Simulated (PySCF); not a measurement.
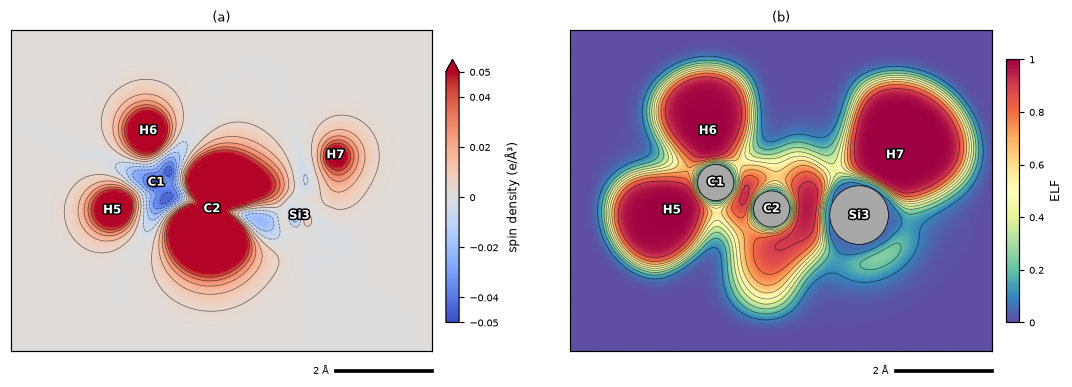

Figure. C2H4FSi (SMILES C=[C][SiH2]F) (doublet). (a) spin density; (b) electron localisation function on the plane of atoms C2, C1 and H6. Grey discs cover the atomic cores in the ELF map.

Geometry: GFN2-xTB.

Level of theory: PySCF 2.14.0, density-fitted response routines, UKS B3LYP, pcH-1 on C F H Si, non-relativistic, mean-field spin-orbit, GIAO.

```xyz
8

C     1.7186   -0.3090   -0.1005
C     0.5101    0.1323   -0.1955
Si   -1.2824    0.2730    0.1381
F    -2.0190    0.0786   -1.2828
H     2.5427    0.1277   -0.6546
H     2.0145   -1.1487    0.5266
H    -1.8802   -0.7706    0.9689
H    -1.5953    1.6262    0.5752
```

> Interpret the plot.

The plane passes through C, Si and H nuclei. C–C (1.29 Å): the ELF peaks at about 0.95 between the atoms (a short, multiple covalent bond). C–Si (1.83 Å): the ELF peaks at about 0.95 between the atoms: a shared electron pair. C–H (1.08 Å): the ELF climbs to about 1 towards the hydrogen, as it does in any bond to H: a covalent bond by its length. Si–H (1.46 Å): the ELF climbs to about 1 towards the hydrogen. The unpaired spin (1 electron) lies mostly on C2 (about 0.7) and Si3 (about 0.1), in electrons by Hirshfeld's partition.

The PySCF run behind this (8 atoms in its input) took 13 s of wall time on one thread of Intel Xeon Platinum 8488C, with a peak memory of 0.58 GiB. The host was shared, so the time is rough.
